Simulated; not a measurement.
AlPH3F3: molecular dynamics (part 1 of 5)

System: AlPH3F3.
Method: RKS PBE0/cc-pVDZ.

It belongs to a series of runs on one base structure; here: dynamics from the highest image of the converged band. Figures and captions count atoms from 1; the log counts them from 0 in places.

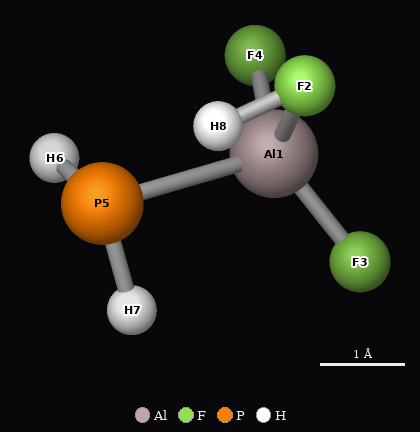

**Figure 1.** The input geometry (ball-and-stick view, seen at a tilt; atoms are numbered from 1 in the order of the input). Sticks mark near contacts.

Input file:
```yaml
crystal:
  periodic: [false, false, false]
  atoms:
    - { symbol: Al, position_ang: [0.081025, -0.428039, 0.026191] }
    - { symbol: F, position_ang: [-0.134697, 0.068635, 1.808655] }
    - { symbol: F, position_ang: [1.561233, 0.123051, -0.556021] }
    - { symbol: F, position_ang: [-1.353738, -0.145674, -0.807447] }
    - { symbol: P, position_ang: [0.213443, -2.668781, 1.11936] }
    - { symbol: H, position_ang: [-0.771158, -2.931396, 0.118241] }
    - { symbol: H, position_ang: [1.378358, -2.730357, 0.295732] }
    - { symbol: H, position_ang: [-0.016966, -1.087039, 1.856889] }
basis:
  gaussian: { orbitals: cc-pVDZ }
hamiltonian:
  xc: pbe0
md:
  timestep: 0.5
  n_steps: 200
  ensemble: nve
  temperature: 300.0
  initial_velocities: maxwell_boltzmann
  seed: 4986
```

Hardware: 2 threads of Arm Neoverse V1, 24 GiB of memory available, shared host.

Launched with:
```bash
dft run input.yaml --threads 2 --pin off --max-ram 3072MiB --backend cpu --events-out ev --progress --plain --runs-dir out
```

What the program printed:
```
Engine: dft, aarch64-unknown-linux-gnu
Functional definition: PBE0
  parameter a = 0.25
  parameter kappa = 0.804
  parameter beta = 0.06672455060314922
  exchange = (1 - a)*pbe_x(kappa = kappa, mu = beta*pi^2/3) + a*exact_x
  correlation = pbe_c(beta = beta)
986 factors; integrals over basis functions are off by at most 3.9e-4 eV
mean field evaluation 1: about -24071.1751 eV, gradient 5.1e1 eV
mean field evaluation 2: about -24064.6797 eV, gradient 8.4e1 eV
mean field evaluation 4: about -24075.3142 eV, gradient 1.6e0 eV
mean field evaluation 8: about -24075.3519 eV, gradient 3.0e-2 eV
mean field evaluation 16: about -24075.3519 eV, gradient 6.3e-6 eV
mean field -24075.35190600 eV, -884.7528636860 hartree, gradient 6.3e-6 eV, S^2 0.000000; 0 other end points of the search recorded, 0 dependent functions left out
the calculation of the forces begins
reference -24075.35194000 eV, -884.7528649355 hartree; 29, 29 occupied and 64, 64 virtual orbitals, 986 factors
md step     0: t =     0.00 fs  T =   300.0 K  F+E_penalty+E_count = -24075.35190600 eV  E_kin = 0.232668 eV  conserved = -24075.11923801 eV  (26 SCF iters)
these checks for a lower state are left out or cut short: starts, cluster_reference, orbital_swaps, neighbouring_geometries, increment
986 factors; integrals over basis functions are off by at most 3.9e-4 eV
mean field -24075.35034151 eV, -884.7528061919 hartree, gradient 1.9e-5 eV, S^2 0.000000; 0 other end points of the search recorded, 0 dependent functions left out
the calculation of the forces begins
reference -24075.35037553 eV, -884.7528074420 hartree; 29, 29 occupied and 64, 64 virtual orbitals, 986 factors
md step     1: t =     0.50 fs  T =   298.0 K  F+E_penalty+E_count = -24075.35034151 eV  E_kin = 0.231137 eV  conserved = -24075.11920468 eV  (30 SCF iters)
[... from here on the SCF iterations and repeated set-up lines of each step are left out, up to the last step ...]
md step     2: t =     1.00 fs  T =   291.3 K  F+E_penalty+E_count = -24075.34506394 eV  E_kin = 0.225931 eV  conserved = -24075.11913300 eV  (30 SCF iters)
md step     3: t =     1.50 fs  T =   281.3 K  F+E_penalty+E_count = -24075.33717713 eV  E_kin = 0.218138 eV  conserved = -24075.11903960 eV  (30 SCF iters)
md step     4: t =     2.00 fs  T =   269.7 K  F+E_penalty+E_count = -24075.32814137 eV  E_kin = 0.209198 eV  conserved = -24075.11894312 eV  (30 SCF iters)
md step     5: t =     2.50 fs  T =   258.7 K  F+E_penalty+E_count = -24075.31948321 eV  E_kin = 0.200623 eV  conserved = -24075.11886023 eV  (30 SCF iters)
md step     6: t =     3.00 fs  T =   249.8 K  F+E_penalty+E_count = -24075.31252695 eV  E_kin = 0.193723 eV  conserved = -24075.11880420 eV  (30 SCF iters)
md step     7: t =     3.50 fs  T =   244.2 K  F+E_penalty+E_count = -24075.30818065 eV  E_kin = 0.189398 eV  conserved = -24075.11878298 eV  (30 SCF iters)
md step     8: t =     4.00 fs  T =   242.4 K  F+E_penalty+E_count = -24075.30680413 eV  E_kin = 0.188005 eV  conserved = -24075.11879902 eV  (31 SCF iters)
md step     9: t =     4.50 fs  T =   244.1 K  F+E_penalty+E_count = -24075.30816924 eV  E_kin = 0.189320 eV  conserved = -24075.11884900 eV  (30 SCF iters)
md step    10: t =     5.00 fs  T =   248.3 K  F+E_penalty+E_count = -24075.31151300 eV  E_kin = 0.192588 eV  conserved = -24075.11892451 eV  (30 SCF iters)
md step    11: t =     5.50 fs  T =   253.6 K  F+E_penalty+E_count = -24075.31567225 eV  E_kin = 0.196659 eV  conserved = -24075.11901357 eV  (30 SCF iters)
md step    12: t =     6.00 fs  T =   258.1 K  F+E_penalty+E_count = -24075.31928055 eV  E_kin = 0.200179 eV  conserved = -24075.11910180 eV  (30 SCF iters)
md step    13: t =     6.50 fs  T =   260.2 K  F+E_penalty+E_count = -24075.32100498 eV  E_kin = 0.201833 eV  conserved = -24075.11917213 eV  (31 SCF iters)
md step    14: t =     7.00 fs  T =   258.6 K  F+E_penalty+E_count = -24075.31980634 eV  E_kin = 0.200597 eV  conserved = -24075.11920964 eV  (30 SCF iters)
md step    15: t =     7.50 fs  T =   252.7 K  F+E_penalty+E_count = -24075.31518168 eV  E_kin = 0.195980 eV  conserved = -24075.11920170 eV  (30 SCF iters)
md step    16: t =     8.00 fs  T =   242.7 K  F+E_penalty+E_count = -24075.30735408 eV  E_kin = 0.188211 eV  conserved = -24075.11914282 eV  (30 SCF iters)
md step    17: t =     8.50 fs  T =   229.9 K  F+E_penalty+E_count = -24075.29734608 eV  E_kin = 0.178308 eV  conserved = -24075.11903850 eV  (27 SCF iters)
md step    18: t =     9.00 fs  T =   216.6 K  F+E_penalty+E_count = -24075.28687850 eV  E_kin = 0.167971 eV  conserved = -24075.11890749 eV  (31 SCF iters)
md step    19: t =     9.50 fs  T =   205.4 K  F+E_penalty+E_count = -24075.27806496 eV  E_kin = 0.159285 eV  conserved = -24075.11878007 eV  (25 SCF iters)
md step    20: t =    10.00 fs  T =   198.9 K  F+E_penalty+E_count = -24075.27293779 eV  E_kin = 0.154248 eV  conserved = -24075.11868981 eV  (24 SCF iters)
md step    21: t =    10.50 fs  T =   198.9 K  F+E_penalty+E_count = -24075.27292669 eV  E_kin = 0.154264 eV  conserved = -24075.11866272 eV  (24 SCF iters)
md step    22: t =    11.00 fs  T =   206.0 K  F+E_penalty+E_count = -24075.27846114 eV  E_kin = 0.159754 eV  conserved = -24075.11870703 eV  (24 SCF iters)
md step    23: t =    11.50 fs  T =   219.2 K  F+E_penalty+E_count = -24075.28884774 eV  E_kin = 0.170038 eV  conserved = -24075.11880954 eV  (24 SCF iters)
md step    24: t =    12.00 fs  T =   236.6 K  F+E_penalty+E_count = -24075.30247394 eV  E_kin = 0.183533 eV  conserved = -24075.11894088 eV  (25 SCF iters)
md step    25: t =    12.50 fs  T =   255.5 K  F+E_penalty+E_count = -24075.31726000 eV  E_kin = 0.198194 eV  conserved = -24075.11906649 eV  (25 SCF iters)
md step    26: t =    13.00 fs  T =   273.4 K  F+E_penalty+E_count = -24075.33119503 eV  E_kin = 0.212037 eV  conserved = -24075.11915755 eV  (24 SCF iters)
md step    27: t =    13.50 fs  T =   288.3 K  F+E_penalty+E_count = -24075.34278892 eV  E_kin = 0.223590 eV  conserved = -24075.11919856 eV  (30 SCF iters)
md step    28: t =    14.00 fs  T =   299.3 K  F+E_penalty+E_count = -24075.35133017 eV  E_kin = 0.232143 eV  conserved = -24075.11918738 eV  (30 SCF iters)
md step    29: t =    14.50 fs  T =   306.6 K  F+E_penalty+E_count = -24075.35692888 eV  E_kin = 0.237796 eV  conserved = -24075.11913306 eV  (30 SCF iters)
md step    30: t =    15.00 fs  T =   311.2 K  F+E_penalty+E_count = -24075.36038136 eV  E_kin = 0.241329 eV  conserved = -24075.11905201 eV  (30 SCF iters)
md step    31: t =    15.50 fs  T =   314.6 K  F+E_penalty+E_count = -24075.36292200 eV  E_kin = 0.243959 eV  conserved = -24075.11896270 eV  (30 SCF iters)
md step    32: t =    16.00 fs  T =   318.5 K  F+E_penalty+E_count = -24075.36593440 eV  E_kin = 0.247052 eV  conserved = -24075.11888211 eV  (30 SCF iters)
md step    33: t =    16.50 fs  T =   324.7 K  F+E_penalty+E_count = -24075.37067979 eV  E_kin = 0.251856 eV  conserved = -24075.11882331 eV  (30 SCF iters)
md step    34: t =    17.00 fs  T =   334.3 K  F+E_penalty+E_count = -24075.37808570 eV  E_kin = 0.259292 eV  conserved = -24075.11879399 eV  (31 SCF iters)
md step    35: t =    17.50 fs  T =   347.9 K  F+E_penalty+E_count = -24075.38862084 eV  E_kin = 0.269825 eV  conserved = -24075.11879574 eV  (30 SCF iters)
md step    36: t =    18.00 fs  T =   365.5 K  F+E_penalty+E_count = -24075.40226537 eV  E_kin = 0.283441 eV  conserved = -24075.11882480 eV  (30 SCF iters)
md step    37: t =    18.50 fs  T =   386.4 K  F+E_penalty+E_count = -24075.41856753 eV  E_kin = 0.299694 eV  conserved = -24075.11887343 eV  (26 SCF iters)
md step    38: t =    19.00 fs  T =   409.8 K  F+E_penalty+E_count = -24075.43676610 eV  E_kin = 0.317835 eV  conserved = -24075.11893149 eV  (30 SCF iters)
md step    39: t =    19.50 fs  T =   434.5 K  F+E_penalty+E_count = -24075.45595349 eV  E_kin = 0.336966 eV  conserved = -24075.11898778 eV  (30 SCF iters)
md step    40: t =    20.00 fs  T =   459.3 K  F+E_penalty+E_count = -24075.47525610 eV  E_kin = 0.356225 eV  conserved = -24075.11903156 eV  (30 SCF iters)
md step    41: t =    20.50 fs  T =   483.5 K  F+E_penalty+E_count = -24075.49400924 eV  E_kin = 0.374956 eV  conserved = -24075.11905289 eV  (30 SCF iters)
md step    42: t =    21.00 fs  T =   506.6 K  F+E_penalty+E_count = -24075.51190888 eV  E_kin = 0.392863 eV  conserved = -24075.11904595 eV  (30 SCF iters)
md step    43: t =    21.50 fs  T =   528.8 K  F+E_penalty+E_count = -24075.52910627 eV  E_kin = 0.410096 eV  conserved = -24075.11901017 eV  (30 SCF iters)
md step    44: t =    22.00 fs  T =   550.9 K  F+E_penalty+E_count = -24075.54621266 eV  E_kin = 0.427260 eV  conserved = -24075.11895303 eV  (30 SCF iters)
md step    45: t =    22.50 fs  T =   574.1 K  F+E_penalty+E_count = -24075.56417725 eV  E_kin = 0.445286 eV  conserved = -24075.11889102 eV  (30 SCF iters)
md step    46: t =    23.00 fs  T =   599.8 K  F+E_penalty+E_count = -24075.58402866 eV  E_kin = 0.465181 eV  conserved = -24075.11884787 eV  (30 SCF iters)
md step    47: t =    23.50 fs  T =   628.8 K  F+E_penalty+E_count = -24075.60651767 eV  E_kin = 0.487671 eV  conserved = -24075.11884636 eV  (30 SCF iters)
md step    48: t =    24.00 fs  T =   661.3 K  F+E_penalty+E_count = -24075.63176967 eV  E_kin = 0.512869 eV  conserved = -24075.11890062 eV  (30 SCF iters)
md step    49: t =    24.50 fs  T =   696.4 K  F+E_penalty+E_count = -24075.65908128 eV  E_kin = 0.540076 eV  conserved = -24075.11900564 eV  (30 SCF iters)
md step    50: t =    25.00 fs  T =   732.2 K  F+E_penalty+E_count = -24075.68699108 eV  E_kin = 0.567853 eV  conserved = -24075.11913787 eV  (30 SCF iters)
md step    51: t =    25.50 fs  T =   766.4 K  F+E_penalty+E_count = -24075.71364243 eV  E_kin = 0.594383 eV  conserved = -24075.11925936 eV  (30 SCF iters)
md step    52: t =    26.00 fs  T =   796.9 K  F+E_penalty+E_count = -24075.73734521 eV  E_kin = 0.618012 eV  conserved = -24075.11933290 eV  (30 SCF iters)
md step    53: t =    26.50 fs  T =   822.4 K  F+E_penalty+E_count = -24075.75712448 eV  E_kin = 0.637787 eV  conserved = -24075.11933729 eV  (30 SCF iters)
md step    54: t =    27.00 fs  T =   842.9 K  F+E_penalty+E_count = -24075.77303075 eV  E_kin = 0.653754 eV  conserved = -24075.11927687 eV  (30 SCF iters)
md step    55: t =    27.50 fs  T =   859.9 K  F+E_penalty+E_count = -24075.78607109 eV  E_kin = 0.666891 eV  conserved = -24075.11918024 eV  (26 SCF iters)
md step    56: t =    28.00 fs  T =   875.1 K  F+E_penalty+E_count = -24075.79777986 eV  E_kin = 0.678692 eV  conserved = -24075.11908788 eV  (30 SCF iters)
md step    57: t =    28.50 fs  T =   890.4 K  F+E_penalty+E_count = -24075.80961126 eV  E_kin = 0.690576 eV  conserved = -24075.11903520 eV  (30 SCF iters)
md step    58: t =    29.00 fs  T =   906.9 K  F+E_penalty+E_count = -24075.82241277 eV  E_kin = 0.703375 eV  conserved = -24075.11903763 eV  (30 SCF iters)
md step    59: t =    29.50 fs  T =   924.6 K  F+E_penalty+E_count = -24075.83619239 eV  E_kin = 0.717105 eV  conserved = -24075.11908708 eV  (29 SCF iters)
md step    60: t =    30.00 fs  T =   942.6 K  F+E_penalty+E_count = -24075.85023566 eV  E_kin = 0.731076 eV  conserved = -24075.11915940 eV  (30 SCF iters)
md step    61: t =    30.50 fs  T =   959.6 K  F+E_penalty+E_count = -24075.86346813 eV  E_kin = 0.744241 eV  conserved = -24075.11922705 eV  (29 SCF iters)
md step    62: t =    31.00 fs  T =   974.3 K  F+E_penalty+E_count = -24075.87487617 eV  E_kin = 0.755607 eV  conserved = -24075.11926955 eV  (29 SCF iters)
md step    63: t =    31.50 fs  T =   985.8 K  F+E_penalty+E_count = -24075.88382488 eV  E_kin = 0.764546 eV  conserved = -24075.11927880 eV  (29 SCF iters)
md step    64: t =    32.00 fs  T =   994.0 K  F+E_penalty+E_count = -24075.89019424 eV  E_kin = 0.770937 eV  conserved = -24075.11925701 eV  (29 SCF iters)
md step    65: t =    32.50 fs  T =   999.5 K  F+E_penalty+E_count = -24075.89434831 eV  E_kin = 0.775134 eV  conserved = -24075.11921397 eV  (29 SCF iters)
md step    66: t =    33.00 fs  T =  1002.9 K  F+E_penalty+E_count = -24075.89699175 eV  E_kin = 0.777831 eV  conserved = -24075.11916117 eV  (29 SCF iters)
md step    67: t =    33.50 fs  T =  1005.6 K  F+E_penalty+E_count = -24075.89898763 eV  E_kin = 0.779878 eV  conserved = -24075.11911006 eV  (29 SCF iters)
md step    68: t =    34.00 fs  T =  1008.5 K  F+E_penalty+E_count = -24075.90118359 eV  E_kin = 0.782116 eV  conserved = -24075.11906796 eV  (29 SCF iters)
md step    69: t =    34.50 fs  T =  1012.5 K  F+E_penalty+E_count = -24075.90428630 eV  E_kin = 0.785247 eV  conserved = -24075.11903948 eV  (29 SCF iters)
md step    70: t =    35.00 fs  T =  1018.3 K  F+E_penalty+E_count = -24075.90878952 eV  E_kin = 0.789765 eV  conserved = -24075.11902482 eV  (29 SCF iters)
md step    71: t =    35.50 fs  T =  1026.3 K  F+E_penalty+E_count = -24075.91496212 eV  E_kin = 0.795941 eV  conserved = -24075.11902154 eV  (29 SCF iters)
md step    72: t =    36.00 fs  T =  1036.5 K  F+E_penalty+E_count = -24075.92287995 eV  E_kin = 0.803854 eV  conserved = -24075.11902618 eV  (29 SCF iters)
md step    73: t =    36.50 fs  T =  1048.8 K  F+E_penalty+E_count = -24075.93247899 eV  E_kin = 0.813444 eV  conserved = -24075.11903479 eV  (27 SCF iters)
md step    74: t =    37.00 fs  T =  1063.2 K  F+E_penalty+E_count = -24075.94360727 eV  E_kin = 0.824561 eV  conserved = -24075.11904632 eV  (30 SCF iters)
md step    75: t =    37.50 fs  T =  1079.2 K  F+E_penalty+E_count = -24075.95604614 eV  E_kin = 0.836985 eV  conserved = -24075.11906098 eV  (30 SCF iters)
md step    76: t =    38.00 fs  T =  1096.5 K  F+E_penalty+E_count = -24075.96950385 eV  E_kin = 0.850423 eV  conserved = -24075.11908092 eV  (30 SCF iters)
md step    77: t =    38.50 fs  T =  1114.7 K  F+E_penalty+E_count = -24075.98359347 eV  E_kin = 0.864488 eV  conserved = -24075.11910566 eV  (30 SCF iters)
md step    78: t =    39.00 fs  T =  1133.0 K  F+E_penalty+E_count = -24075.99783984 eV  E_kin = 0.878708 eV  conserved = -24075.11913178 eV  (29 SCF iters)
md step    79: t =    39.50 fs  T =  1150.9 K  F+E_penalty+E_count = -24076.01173779 eV  E_kin = 0.892586 eV  conserved = -24075.11915227 eV  (29 SCF iters)
md step    80: t =    40.00 fs  T =  1167.8 K  F+E_penalty+E_count = -24076.02485800 eV  E_kin = 0.905697 eV  conserved = -24075.11916056 eV  (29 SCF iters)
md step    81: t =    40.50 fs  T =  1183.4 K  F+E_penalty+E_count = -24076.03694536 eV  E_kin = 0.917790 eV  conserved = -24075.11915563 eV  (29 SCF iters)
md step    82: t =    41.00 fs  T =  1197.6 K  F+E_penalty+E_count = -24076.04793701 eV  E_kin = 0.928793 eV  conserved = -24075.11914404 eV  (30 SCF iters)
md step    83: t =    41.50 fs  T =  1210.4 K  F+E_penalty+E_count = -24076.05786426 eV  E_kin = 0.938725 eV  conserved = -24075.11913907 eV  (29 SCF iters)
md step    84: t =    42.00 fs  T =  1221.7 K  F+E_penalty+E_count = -24076.06667036 eV  E_kin = 0.947518 eV  conserved = -24075.11915198 eV  (29 SCF iters)
md step    85: t =    42.50 fs  T =  1231.2 K  F+E_penalty+E_count = -24076.07405432 eV  E_kin = 0.954870 eV  conserved = -24075.11918468 eV  (28 SCF iters)
md step    86: t =    43.00 fs  T =  1238.1 K  F+E_penalty+E_count = -24076.07944707 eV  E_kin = 0.960219 eV  conserved = -24075.11922825 eV  (29 SCF iters)
md step    87: t =    43.50 fs  T =  1241.5 K  F+E_penalty+E_count = -24076.08215160 eV  E_kin = 0.962886 eV  conserved = -24075.11926599 eV  (28 SCF iters)
md step    88: t =    44.00 fs  T =  1240.8 K  F+E_penalty+E_count = -24076.08158872 eV  E_kin = 0.962307 eV  conserved = -24075.11928197 eV  (28 SCF iters)
md step    89: t =    44.50 fs  T =  1235.6 K  F+E_penalty+E_count = -24076.07753085 eV  E_kin = 0.958263 eV  conserved = -24075.11926821 eV  (28 SCF iters)
md step    90: t =    45.00 fs  T =  1226.2 K  F+E_penalty+E_count = -24076.07022554 eV  E_kin = 0.951000 eV  conserved = -24075.11922559 eV  (28 SCF iters)
md step    91: t =    45.50 fs  T =  1213.6 K  F+E_penalty+E_count = -24076.06037902 eV  E_kin = 0.941217 eV  conserved = -24075.11916238 eV  (28 SCF iters)
md step    92: t =    46.00 fs  T =  1199.1 K  F+E_penalty+E_count = -24076.04902635 eV  E_kin = 0.929936 eV  conserved = -24075.11909034 eV  (26 SCF iters)
md step    93: t =    46.50 fs  T =  1184.1 K  F+E_penalty+E_count = -24076.03734635 eV  E_kin = 0.918325 eV  conserved = -24075.11902136 eV  (28 SCF iters)
md step    94: t =    47.00 fs  T =  1170.1 K  F+E_penalty+E_count = -24076.02647441 eV  E_kin = 0.907510 eV  conserved = -24075.11896475 eV  (24 SCF iters)
md step    95: t =    47.50 fs  T =  1158.4 K  F+E_penalty+E_count = -24076.01734893 eV  E_kin = 0.898421 eV  conserved = -24075.11892766 eV  (23 SCF iters)
md step    96: t =    48.00 fs  T =  1149.7 K  F+E_penalty+E_count = -24076.01060086 eV  E_kin = 0.891688 eV  conserved = -24075.11891285 eV  (23 SCF iters)
md step    97: t =    48.50 fs  T =  1144.4 K  F+E_penalty+E_count = -24076.00649858 eV  E_kin = 0.887578 eV  conserved = -24075.11892098 eV  (23 SCF iters)
md step    98: t =    49.00 fs  T =  1142.4 K  F+E_penalty+E_count = -24076.00494016 eV  E_kin = 0.885992 eV  conserved = -24075.11894863 eV  (24 SCF iters)
md step    99: t =    49.50 fs  T =  1143.1 K  F+E_penalty+E_count = -24076.00549972 eV  E_kin = 0.886509 eV  conserved = -24075.11899025 eV  (24 SCF iters)
md step   100: t =    50.00 fs  T =  1145.6 K  F+E_penalty+E_count = -24076.00751683 eV  E_kin = 0.888478 eV  conserved = -24075.11903905 eV  (24 SCF iters)
md step   101: t =    50.50 fs  T =  1149.0 K  F+E_penalty+E_count = -24076.01021512 eV  E_kin = 0.891129 eV  conserved = -24075.11908584 eV  (24 SCF iters)
md step   102: t =    51.00 fs  T =  1152.3 K  F+E_penalty+E_count = -24076.01283568 eV  E_kin = 0.893713 eV  conserved = -24075.11912316 eV  (24 SCF iters)
md step   103: t =    51.50 fs  T =  1154.8 K  F+E_penalty+E_count = -24076.01475190 eV  E_kin = 0.895605 eV  conserved = -24075.11914733 eV  (24 SCF iters)
md step   104: t =    52.00 fs  T =  1155.8 K  F+E_penalty+E_count = -24076.01554088 eV  E_kin = 0.896385 eV  conserved = -24075.11915617 eV  (24 SCF iters)
md step   105: t =    52.50 fs  T =  1155.1 K  F+E_penalty+E_count = -24076.01501242 eV  E_kin = 0.895861 eV  conserved = -24075.11915155 eV  (24 SCF iters)
md step   106: t =    53.00 fs  T =  1152.8 K  F+E_penalty+E_count = -24076.01319420 eV  E_kin = 0.894059 eV  conserved = -24075.11913520 eV  (24 SCF iters)
md step   107: t =    53.50 fs  T =  1149.1 K  F+E_penalty+E_count = -24076.01030340 eV  E_kin = 0.891194 eV  conserved = -24075.11910974 eV  (24 SCF iters)
md step   108: t =    54.00 fs  T =  1144.5 K  F+E_penalty+E_count = -24076.00670650 eV  E_kin = 0.887628 eV  conserved = -24075.11907864 eV  (24 SCF iters)
md step   109: t =    54.50 fs  T =  1139.6 K  F+E_penalty+E_count = -24076.00285735 eV  E_kin = 0.883809 eV  conserved = -24075.11904879 eV  (24 SCF iters)
md step   110: t =    55.00 fs  T =  1134.9 K  F+E_penalty+E_count = -24075.99918662 eV  E_kin = 0.880156 eV  conserved = -24075.11903068 eV  (24 SCF iters)
md step   111: t =    55.50 fs  T =  1130.7 K  F+E_penalty+E_count = -24075.99594328 eV  E_kin = 0.876909 eV  conserved = -24075.11903468 eV  (24 SCF iters)
md step   112: t =    56.00 fs  T =  1126.9 K  F+E_penalty+E_count = -24075.99304051 eV  E_kin = 0.873975 eV  conserved = -24075.11906551 eV  (24 SCF iters)
```

Time and hardware: the PBE0/cc-pVDZ dynamics run behind this (8 atoms in its input) took 9 min (wall time) on 2 threads of Arm Neoverse V1. The machine was shared with other jobs. The program was a development build.
